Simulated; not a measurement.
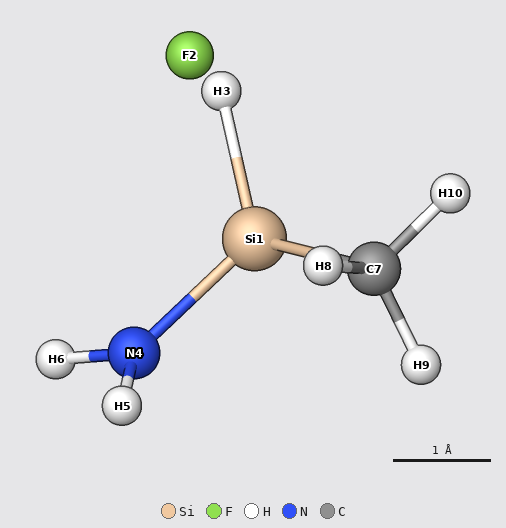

Fig. 1: The starting structure (ball-and-stick view, seen at a tilt; atoms are numbered from 1 in the order of the input). Bond lengths as drawn: C–H 1.11 Å, C–Si 1.90 Å, H–N 1.02 Å, H–Si 1.64 Å and N–Si 1.73 Å.

# Molecular dynamics, with input and output: CH6FNSi (part 1 of 3)

- system: CH6FNSi
- method: RKS PBE-D4/cc-pVDZ

It belongs to a series of runs on one base structure; here: dynamics from the highest image of the converged band. Figures and captions count atoms from 1; the log counts them from 0 in places.

## The input
```yaml
crystal:
  periodic: [false, false, false]
  atoms:
    - { symbol: Si, position_ang: [0.247582, 0.0848, -0.574247] }
    - { symbol: F, position_ang: [1.006005, -0.221439, 1.355154] }
    - { symbol: H, position_ang: [1.606933, 0.097032, 0.35152] }
    - { symbol: "N", position_ang: [-0.862152, 1.414168, -0.579334] }
    - { symbol: H, position_ang: [-1.870891, 1.329126, -0.421974] }
    - { symbol: H, position_ang: [-0.54189, 2.38308, -0.526546] }
    - { symbol: C, position_ang: [-0.852261, -1.458267, -0.683562] }
    - { symbol: H, position_ang: [-1.606457, -1.443036, 0.131877] }
    - { symbol: H, position_ang: [-1.382933, -1.498958, -1.657166] }
    - { symbol: H, position_ang: [-0.243637, -2.37701, -0.576424] }
basis:
  gaussian: { orbitals: cc-pVDZ }
hamiltonian:
  xc: pbe
  dispersion: d4
md:
  timestep: 0.5
  n_steps: 200
  ensemble: nve
  temperature: 100.0
  initial_velocities: maxwell_boltzmann
  seed: 9635
```

Machine: 2 threads of AMD EPYC (Zen 5), 16 GiB of memory available, shared host.

Run as:
```bash
dft run input.yaml --threads 2 --pin off --max-ram 3072MiB --backend cpu --events-out ev --progress --plain --runs-dir out
```

## The program's output
```
Engine: dft, x86_64-unknown-linux-gnu
Functional definition: PBE
  parameter kappa = 0.804
  parameter beta = 0.06672455060314922
  exchange = pbe_x(kappa = kappa, mu = beta*pi^2/3)
  correlation = pbe_c(beta = beta)
1100 factors; their error is unknown
mean field evaluation 1: about -13195.2920 eV, gradient 8.0e1 eV
mean field evaluation 2: about -13152.6913 eV, gradient 1.4e2 eV
mean field evaluation 4: about -13208.3804 eV, gradient 1.5e1 eV
mean field evaluation 8: about -13208.8805 eV, gradient 1.1e-1 eV
mean field evaluation 16: about -13208.8474 eV, gradient 9.9e-4 eV
mean field -13208.84743979 eV, -485.4161901338 hartree, gradient 3.1e-5 eV, S^2 0.000000; 0 other end points of the search recorded, 0 dependent functions left out
the calculation of the forces begins
reference -13208.84747360 eV, -485.4161913763 hartree; 21, 21 occupied and 69, 69 virtual orbitals, 1100 factors
md step     0: t =     0.00 fs  T =   100.0 K  F+E_penalty+E_count = -13209.01943771 eV  E_kin = 0.103408 eV  conserved = -13208.91602971 eV  (28 SCF iters)
these checks for a lower state are left out or cut short: starts, cluster_reference, orbital_swaps, neighbouring_geometries, increment
1100 factors; their error is unknown
mean field -13208.84606693 eV, -485.4161396822 hartree, gradient 8.7e-6 eV, S^2 0.000000; 0 other end points of the search recorded, 0 dependent functions left out
the calculation of the forces begins
reference -13208.84610076 eV, -485.4161409255 hartree; 21, 21 occupied and 69, 69 virtual orbitals, 1100 factors
md step     1: t =     0.50 fs  T =    98.7 K  F+E_penalty+E_count = -13209.01801936 eV  E_kin = 0.102013 eV  conserved = -13208.91600600 eV  (32 SCF iters)
[... from here on the SCF iterations and repeated set-up lines of each step are left out, up to the last step ...]
md step     2: t =     1.00 fs  T =    94.9 K  F+E_penalty+E_count = -13209.01403653 eV  E_kin = 0.098095 eV  conserved = -13208.91594114 eV  (32 SCF iters)
md step     3: t =     1.50 fs  T =    89.6 K  F+E_penalty+E_count = -13209.00850643 eV  E_kin = 0.092648 eV  conserved = -13208.91585843 eV  (32 SCF iters)
md step     4: t =     2.00 fs  T =    84.1 K  F+E_penalty+E_count = -13209.00272453 eV  E_kin = 0.086937 eV  conserved = -13208.91578752 eV  (32 SCF iters)
md step     5: t =     2.50 fs  T =    79.3 K  F+E_penalty+E_count = -13208.99780357 eV  E_kin = 0.082052 eV  conserved = -13208.91575200 eV  (31 SCF iters)
md step     6: t =     3.00 fs  T =    76.0 K  F+E_penalty+E_count = -13208.99430529 eV  E_kin = 0.078545 eV  conserved = -13208.91575998 eV  (31 SCF iters)
md step     7: t =     3.50 fs  T =    73.8 K  F+E_penalty+E_count = -13208.99211221 eV  E_kin = 0.076310 eV  conserved = -13208.91580199 eV  (30 SCF iters)
md step     8: t =     4.00 fs  T =    72.3 K  F+E_penalty+E_count = -13208.99057339 eV  E_kin = 0.074717 eV  conserved = -13208.91585607 eV  (30 SCF iters)
md step     9: t =     4.50 fs  T =    70.5 K  F+E_penalty+E_count = -13208.98884093 eV  E_kin = 0.072942 eV  conserved = -13208.91589859 eV  (30 SCF iters)
md step    10: t =     5.00 fs  T =    68.0 K  F+E_penalty+E_count = -13208.98624366 eV  E_kin = 0.070332 eV  conserved = -13208.91591213 eV  (31 SCF iters)
md step    11: t =     5.50 fs  T =    64.5 K  F+E_penalty+E_count = -13208.98256447 eV  E_kin = 0.066674 eV  conserved = -13208.91589038 eV  (31 SCF iters)
md step    12: t =     6.00 fs  T =    60.3 K  F+E_penalty+E_count = -13208.97814325 eV  E_kin = 0.062305 eV  conserved = -13208.91583864 eV  (30 SCF iters)
md step    13: t =     6.50 fs  T =    56.1 K  F+E_penalty+E_count = -13208.97379334 eV  E_kin = 0.058022 eV  conserved = -13208.91577174 eV  (31 SCF iters)
md step    14: t =     7.00 fs  T =    53.0 K  F+E_penalty+E_count = -13208.97056608 eV  E_kin = 0.054856 eV  conserved = -13208.91570988 eV  (31 SCF iters)
md step    15: t =     7.50 fs  T =    52.0 K  F+E_penalty+E_count = -13208.96943288 eV  E_kin = 0.053761 eV  conserved = -13208.91567238 eV  (31 SCF iters)
md step    16: t =     8.00 fs  T =    53.5 K  F+E_penalty+E_count = -13208.97098269 eV  E_kin = 0.055312 eV  conserved = -13208.91567087 eV  (31 SCF iters)
md step    17: t =     8.50 fs  T =    57.6 K  F+E_penalty+E_count = -13208.97524326 eV  E_kin = 0.059539 eV  conserved = -13208.91570392 eV  (31 SCF iters)
md step    18: t =     9.00 fs  T =    63.8 K  F+E_penalty+E_count = -13208.98170821 eV  E_kin = 0.065952 eV  conserved = -13208.91575582 eV  (30 SCF iters)
md step    19: t =     9.50 fs  T =    71.3 K  F+E_penalty+E_count = -13208.98958060 eV  E_kin = 0.073778 eV  conserved = -13208.91580262 eV  (30 SCF iters)
md step    20: t =    10.00 fs  T =    79.6 K  F+E_penalty+E_count = -13208.99814346 eV  E_kin = 0.082321 eV  conserved = -13208.91582216 eV  (31 SCF iters)
md step    21: t =    10.50 fs  T =    88.3 K  F+E_penalty+E_count = -13209.00710006 eV  E_kin = 0.091296 eV  conserved = -13208.91580427 eV  (31 SCF iters)
md step    22: t =    11.00 fs  T =    97.6 K  F+E_penalty+E_count = -13209.01673015 eV  E_kin = 0.100975 eV  conserved = -13208.91575508 eV  (31 SCF iters)
md step    23: t =    11.50 fs  T =   108.4 K  F+E_penalty+E_count = -13209.02779835 eV  E_kin = 0.112106 eV  conserved = -13208.91569269 eV  (30 SCF iters)
md step    24: t =    12.00 fs  T =   121.5 K  F+E_penalty+E_count = -13209.04127960 eV  E_kin = 0.125642 eV  conserved = -13208.91563711 eV  (30 SCF iters)
md step    25: t =    12.50 fs  T =   137.8 K  F+E_penalty+E_count = -13209.05805633 eV  E_kin = 0.142456 eV  conserved = -13208.91559984 eV  (31 SCF iters)
md step    26: t =    13.00 fs  T =   157.8 K  F+E_penalty+E_count = -13209.07874075 eV  E_kin = 0.163161 eV  conserved = -13208.91557992 eV  (30 SCF iters)
md step    27: t =    13.50 fs  T =   181.9 K  F+E_penalty+E_count = -13209.10368450 eV  E_kin = 0.188117 eV  conserved = -13208.91556760 eV  (31 SCF iters)
md step    28: t =    14.00 fs  T =   210.4 K  F+E_penalty+E_count = -13209.13312690 eV  E_kin = 0.217576 eV  conserved = -13208.91555110 eV  (31 SCF iters)
md step    29: t =    14.50 fs  T =   243.6 K  F+E_penalty+E_count = -13209.16737580 eV  E_kin = 0.251853 eV  conserved = -13208.91552323 eV  (30 SCF iters)
md step    30: t =    15.00 fs  T =   281.8 K  F+E_penalty+E_count = -13209.20692515 eV  E_kin = 0.291442 eV  conserved = -13208.91548268 eV  (30 SCF iters)
md step    31: t =    15.50 fs  T =   325.9 K  F+E_penalty+E_count = -13209.25247681 eV  E_kin = 0.337043 eV  conserved = -13208.91543367 eV  (30 SCF iters)
md step    32: t =    16.00 fs  T =   376.7 K  F+E_penalty+E_count = -13209.30488221 eV  E_kin = 0.389500 eV  conserved = -13208.91538261 eV  (30 SCF iters, 3 dispersion substeps)
md step    33: t =    16.50 fs  T =   434.9 K  F+E_penalty+E_count = -13209.36505025 eV  E_kin = 0.449715 eV  conserved = -13208.91533487 eV  (29 SCF iters, 3 dispersion substeps)
md step    34: t =    17.00 fs  T =   501.5 K  F+E_penalty+E_count = -13209.43386152 eV  E_kin = 0.518566 eV  conserved = -13208.91529507 eV  (30 SCF iters, 3 dispersion substeps)
md step    35: t =    17.50 fs  T =   577.2 K  F+E_penalty+E_count = -13209.51210166 eV  E_kin = 0.596834 eV  conserved = -13208.91526748 eV  (31 SCF iters, 3 dispersion substeps)
md step    36: t =    18.00 fs  T =   662.6 K  F+E_penalty+E_count = -13209.60040466 eV  E_kin = 0.685147 eV  conserved = -13208.91525801 eV  (31 SCF iters, 3 dispersion substeps)
md step    37: t =    18.50 fs  T =   758.1 K  F+E_penalty+E_count = -13209.69917963 eV  E_kin = 0.783905 eV  conserved = -13208.91527508 eV  (30 SCF iters, 3 dispersion substeps)
md step    38: t =    19.00 fs  T =   863.7 K  F+E_penalty+E_count = -13209.80850275 eV  E_kin = 0.893173 eV  conserved = -13208.91533016 eV  (28 SCF iters, 3 dispersion substeps)
md step    39: t =    19.50 fs  T =   979.2 K  F+E_penalty+E_count = -13209.92797015 eV  E_kin = 1.012534 eV  conserved = -13208.91543633 eV  (31 SCF iters, 3 dispersion substeps)
md step    40: t =    20.00 fs  T =  1103.3 K  F+E_penalty+E_count = -13210.05652355 eV  E_kin = 1.140917 eV  conserved = -13208.91560679 eV  (31 SCF iters, 3 dispersion substeps)
md step    41: t =    20.50 fs  T =  1234.4 K  F+E_penalty+E_count = -13210.19227273 eV  E_kin = 1.276423 eV  conserved = -13208.91585008 eV  (31 SCF iters, 3 dispersion substeps)
md step    42: t =    21.00 fs  T =  1369.5 K  F+E_penalty+E_count = -13210.33237556 eV  E_kin = 1.416211 eV  conserved = -13208.91616412 eV  (31 SCF iters, 3 dispersion substeps)
md step    43: t =    21.50 fs  T =  1505.2 K  F+E_penalty+E_count = -13210.47306534 eV  E_kin = 1.556536 eV  conserved = -13208.91652906 eV  (30 SCF iters, 3 dispersion substeps)
md step    44: t =    22.00 fs  T =  1637.2 K  F+E_penalty+E_count = -13210.60991331 eV  E_kin = 1.693005 eV  conserved = -13208.91690864 eV  (31 SCF iters, 3 dispersion substeps)
md step    45: t =    22.50 fs  T =  1761.0 K  F+E_penalty+E_count = -13210.73831948 eV  E_kin = 1.821061 eV  conserved = -13208.91725835 eV  (30 SCF iters, 3 dispersion substeps)
md step    46: t =    23.00 fs  T =  1872.8 K  F+E_penalty+E_count = -13210.85412091 eV  E_kin = 1.936584 eV  conserved = -13208.91753688 eV  (29 SCF iters, 3 dispersion substeps)
md step    47: t =    23.50 fs  T =  1969.3 K  F+E_penalty+E_count = -13210.95414135 eV  E_kin = 2.036420 eV  conserved = -13208.91772155 eV  (30 SCF iters, 3 dispersion substeps)
md step    48: t =    24.00 fs  T =  2048.9 K  F+E_penalty+E_count = -13211.03648976 eV  E_kin = 2.118680 eV  conserved = -13208.91781010 eV  (29 SCF iters, 3 dispersion substeps)
md step    49: t =    24.50 fs  T =  2110.8 K  F+E_penalty+E_count = -13211.10055592 eV  E_kin = 2.182736 eV  conserved = -13208.91781962 eV  (30 SCF iters, 3 dispersion substeps)
md step    50: t =    25.00 fs  T =  2155.5 K  F+E_penalty+E_count = -13211.14674928 eV  E_kin = 2.228973 eV  conserved = -13208.91777678 eV  (30 SCF iters, 3 dispersion substeps)
md step    51: t =    25.50 fs  T =  2184.0 K  F+E_penalty+E_count = -13211.17611109 eV  E_kin = 2.258403 eV  conserved = -13208.91770772 eV  (29 SCF iters, 3 dispersion substeps)
md step    52: t =    26.00 fs  T =  2197.4 K  F+E_penalty+E_count = -13211.18994777 eV  E_kin = 2.272316 eV  conserved = -13208.91763198 eV  (30 SCF iters, 3 dispersion substeps)
md step    53: t =    26.50 fs  T =  2197.1 K  F+E_penalty+E_count = -13211.18957654 eV  E_kin = 2.272017 eV  conserved = -13208.91755930 eV  (30 SCF iters, 3 dispersion substeps)
md step    54: t =    27.00 fs  T =  2184.3 K  F+E_penalty+E_count = -13211.17621694 eV  E_kin = 2.258727 eV  conserved = -13208.91749032 eV  (30 SCF iters, 3 dispersion substeps)
md step    55: t =    27.50 fs  T =  2160.0 K  F+E_penalty+E_count = -13211.15101060 eV  E_kin = 2.233591 eV  conserved = -13208.91741977 eV  (29 SCF iters, 3 dispersion substeps)
md step    56: t =    28.00 fs  T =  2125.3 K  F+E_penalty+E_count = -13211.11511800 eV  E_kin = 2.197777 eV  conserved = -13208.91734140 eV  (29 SCF iters, 3 dispersion substeps)
md step    57: t =    28.50 fs  T =  2081.6 K  F+E_penalty+E_count = -13211.06981966 eV  E_kin = 2.152564 eV  conserved = -13208.91725517 eV  (29 SCF iters, 3 dispersion substeps)
md step    58: t =    29.00 fs  T =  2030.2 K  F+E_penalty+E_count = -13211.01653539 eV  E_kin = 2.099366 eV  conserved = -13208.91716898 eV  (29 SCF iters, 3 dispersion substeps)
md step    59: t =    29.50 fs  T =  1972.4 K  F+E_penalty+E_count = -13210.95671012 eV  E_kin = 2.039611 eV  conserved = -13208.91709926 eV  (30 SCF iters, 3 dispersion substeps)
md step    60: t =    30.00 fs  T =  1909.4 K  F+E_penalty+E_count = -13210.89156758 eV  E_kin = 1.974503 eV  conserved = -13208.91706480 eV  (30 SCF iters, 3 dispersion substeps)
md step    61: t =    30.50 fs  T =  1842.0 K  F+E_penalty+E_count = -13210.82182635 eV  E_kin = 1.904749 eV  conserved = -13208.91707690 eV  (30 SCF iters, 3 dispersion substeps)
md step    62: t =    31.00 fs  T =  1770.1 K  F+E_penalty+E_count = -13210.74752688 eV  E_kin = 1.830395 eV  conserved = -13208.91713138 eV  (29 SCF iters, 3 dispersion substeps)
md step    63: t =    31.50 fs  T =  1693.2 K  F+E_penalty+E_count = -13210.66809898 eV  E_kin = 1.750892 eV  conserved = -13208.91720708 eV  (29 SCF iters, 3 dispersion substeps)
md step    64: t =    32.00 fs  T =  1610.5 K  F+E_penalty+E_count = -13210.58269330 eV  E_kin = 1.665422 eV  conserved = -13208.91727165 eV  (30 SCF iters, 3 dispersion substeps)
md step    65: t =    32.50 fs  T =  1521.5 K  F+E_penalty+E_count = -13210.49066671 eV  E_kin = 1.573371 eV  conserved = -13208.91729567 eV  (30 SCF iters, 3 dispersion substeps)
md step    66: t =    33.00 fs  T =  1426.1 K  F+E_penalty+E_count = -13210.39201505 eV  E_kin = 1.474752 eV  conserved = -13208.91726271 eV  (30 SCF iters, 3 dispersion substeps)
md step    67: t =    33.50 fs  T =  1325.3 K  F+E_penalty+E_count = -13210.28760159 eV  E_kin = 1.370426 eV  conserved = -13208.91717538 eV  (29 SCF iters, 3 dispersion substeps)
md step    68: t =    34.00 fs  T =  1220.5 K  F+E_penalty+E_count = -13210.17913296 eV  E_kin = 1.262081 eV  conserved = -13208.91705160 eV  (29 SCF iters, 3 dispersion substeps)
md step    69: t =    34.50 fs  T =  1114.1 K  F+E_penalty+E_count = -13210.06894648 eV  E_kin = 1.152029 eV  conserved = -13208.91691713 eV  (30 SCF iters, 3 dispersion substeps)
md step    70: t =    35.00 fs  T =  1008.5 K  F+E_penalty+E_count = -13209.95966952 eV  E_kin = 1.042871 eV  conserved = -13208.91679828 eV  (29 SCF iters, 3 dispersion substeps)
md step    71: t =    35.50 fs  T =   906.2 K  F+E_penalty+E_count = -13209.85380127 eV  E_kin = 0.937088 eV  conserved = -13208.91671281 eV  (29 SCF iters, 3 dispersion substeps)
md step    72: t =    36.00 fs  T =   809.2 K  F+E_penalty+E_count = -13209.75338537 eV  E_kin = 0.836729 eV  conserved = -13208.91665678 eV  (30 SCF iters, 3 dispersion substeps)
md step    73: t =    36.50 fs  T =   719.0 K  F+E_penalty+E_count = -13209.66005877 eV  E_kin = 0.743463 eV  conserved = -13208.91659532 eV  (30 SCF iters, 3 dispersion substeps)
md step    74: t =    37.00 fs  T =   637.4 K  F+E_penalty+E_count = -13209.57563669 eV  E_kin = 0.659174 eV  conserved = -13208.91646274 eV  (29 SCF iters, 3 dispersion substeps)
md step    75: t =    37.50 fs  T =   567.6 K  F+E_penalty+E_count = -13209.50316312 eV  E_kin = 0.586987 eV  conserved = -13208.91617631 eV  (28 SCF iters, 3 dispersion substeps)
md step    76: t =    38.00 fs  T =   514.9 K  F+E_penalty+E_count = -13209.44813803 eV  E_kin = 0.532465 eV  conserved = -13208.91567271 eV  (28 SCF iters, 3 dispersion substeps)
md step    77: t =    38.50 fs  T =   487.8 K  F+E_penalty+E_count = -13209.41934005 eV  E_kin = 0.504373 eV  conserved = -13208.91496729 eV  (28 SCF iters, 3 dispersion substeps)
md step    78: t =    39.00 fs  T =   497.2 K  F+E_penalty+E_count = -13209.42837369 eV  E_kin = 0.514162 eV  conserved = -13208.91421137 eV  (28 SCF iters, 3 dispersion substeps)
md step    79: t =    39.50 fs  T =   554.6 K  F+E_penalty+E_count = -13209.48717310 eV  E_kin = 0.573482 eV  conserved = -13208.91369095 eV  (28 SCF iters, 3 dispersion substeps)
md step    80: t =    40.00 fs  T =   667.2 K  F+E_penalty+E_count = -13209.60362190 eV  E_kin = 0.689904 eV  conserved = -13208.91371801 eV  (28 SCF iters, 3 dispersion substeps)
md step    81: t =    40.50 fs  T =   834.1 K  F+E_penalty+E_count = -13209.77696505 eV  E_kin = 0.862514 eV  conserved = -13208.91445099 eV  (28 SCF iters, 3 dispersion substeps)
md step    82: t =    41.00 fs  T =  1044.2 K  F+E_penalty+E_count = -13209.99559757 eV  E_kin = 1.079824 eV  conserved = -13208.91577398 eV  (28 SCF iters, 3 dispersion substeps)
md step    83: t =    41.50 fs  T =  1278.0 K  F+E_penalty+E_count = -13210.23889939 eV  E_kin = 1.321558 eV  conserved = -13208.91734096 eV  (28 SCF iters, 3 dispersion substeps)
md step    84: t =    42.00 fs  T =  1512.1 K  F+E_penalty+E_count = -13210.48241534 eV  E_kin = 1.563658 eV  conserved = -13208.91875684 eV  (27 SCF iters, 3 dispersion substeps)
md step    85: t =    42.50 fs  T =  1725.2 K  F+E_penalty+E_count = -13210.70379034 eV  E_kin = 1.784041 eV  conserved = -13208.91974931 eV  (28 SCF iters, 3 dispersion substeps)
md step    86: t =    43.00 fs  T =  1901.9 K  F+E_penalty+E_count = -13210.88695198 eV  E_kin = 1.966723 eV  conserved = -13208.92022935 eV  (27 SCF iters, 3 dispersion substeps)
md step    87: t =    43.50 fs  T =  2034.0 K  F+E_penalty+E_count = -13211.02357294 eV  E_kin = 2.103314 eV  conserved = -13208.92025870 eV  (27 SCF iters, 3 dispersion substeps)
md step    88: t =    44.00 fs  T =  2120.0 K  F+E_penalty+E_count = -13211.11226467 eV  E_kin = 2.192294 eV  conserved = -13208.91997094 eV  (28 SCF iters, 3 dispersion substeps)
md step    89: t =    44.50 fs  T =  2163.3 K  F+E_penalty+E_count = -13211.15654904 eV  E_kin = 2.237039 eV  conserved = -13208.91950984 eV  (28 SCF iters, 3 dispersion substeps)
md step    90: t =    45.00 fs  T =  2169.6 K  F+E_penalty+E_count = -13211.16257301 eV  E_kin = 2.243587 eV  conserved = -13208.91898591 eV  (28 SCF iters, 3 dispersion substeps)
md step    91: t =    45.50 fs  T =  2145.8 K  F+E_penalty+E_count = -13211.13742882 eV  E_kin = 2.218962 eV  conserved = -13208.91846658 eV  (28 SCF iters, 3 dispersion substeps)
md step    92: t =    46.00 fs  T =  2098.9 K  F+E_penalty+E_count = -13211.08842220 eV  E_kin = 2.170427 eV  conserved = -13208.91799548 eV  (29 SCF iters, 3 dispersion substeps)
md step    93: t =    46.50 fs  T =  2035.5 K  F+E_penalty+E_count = -13211.02251028 eV  E_kin = 2.104912 eV  conserved = -13208.91759840 eV  (28 SCF iters, 3 dispersion substeps)
md step    94: t =    47.00 fs  T =  1961.4 K  F+E_penalty+E_count = -13210.94546542 eV  E_kin = 2.028195 eV  conserved = -13208.91727010 eV  (29 SCF iters, 3 dispersion substeps)
md step    95: t =    47.50 fs  T =  1880.7 K  F+E_penalty+E_count = -13210.86174194 eV  E_kin = 1.944758 eV  conserved = -13208.91698431 eV  (29 SCF iters, 3 dispersion substeps)
md step    96: t =    48.00 fs  T =  1797.3 K  F+E_penalty+E_count = -13210.77527868 eV  E_kin = 1.858551 eV  conserved = -13208.91672792 eV  (29 SCF iters, 3 dispersion substeps)
md step    97: t =    48.50 fs  T =  1714.9 K  F+E_penalty+E_count = -13210.68988821 eV  E_kin = 1.773386 eV  conserved = -13208.91650212 eV  (28 SCF iters, 3 dispersion substeps)
md step    98: t =    49.00 fs  T =  1637.0 K  F+E_penalty+E_count = -13210.60905128 eV  E_kin = 1.692744 eV  conserved = -13208.91630758 eV  (28 SCF iters, 3 dispersion substeps)
md step    99: t =    49.50 fs  T =  1566.2 K  F+E_penalty+E_count = -13210.53576108 eV  E_kin = 1.619615 eV  conserved = -13208.91614577 eV  (29 SCF iters, 3 dispersion substeps)
md step   100: t =    50.00 fs  T =  1505.2 K  F+E_penalty+E_count = -13210.47247183 eV  E_kin = 1.556451 eV  conserved = -13208.91602045 eV  (29 SCF iters, 3 dispersion substeps)
md step   101: t =    50.50 fs  T =  1455.5 K  F+E_penalty+E_count = -13210.42104852 eV  E_kin = 1.505113 eV  conserved = -13208.91593569 eV  (28 SCF iters, 3 dispersion substeps)
md step   102: t =    51.00 fs  T =  1418.5 K  F+E_penalty+E_count = -13210.38270141 eV  E_kin = 1.466807 eV  conserved = -13208.91589432 eV  (29 SCF iters, 3 dispersion substeps)
md step   103: t =    51.50 fs  T =  1394.5 K  F+E_penalty+E_count = -13210.35792304 eV  E_kin = 1.442024 eV  conserved = -13208.91589923 eV  (30 SCF iters, 3 dispersion substeps)
```

The PBE-D4/cc-pVDZ dynamics run behind this (10 atoms in its input) took 1.9 min (wall time) on 2 threads of AMD EPYC 9R45 (Zen 5). The machine was shared with other jobs. The program was a development build.
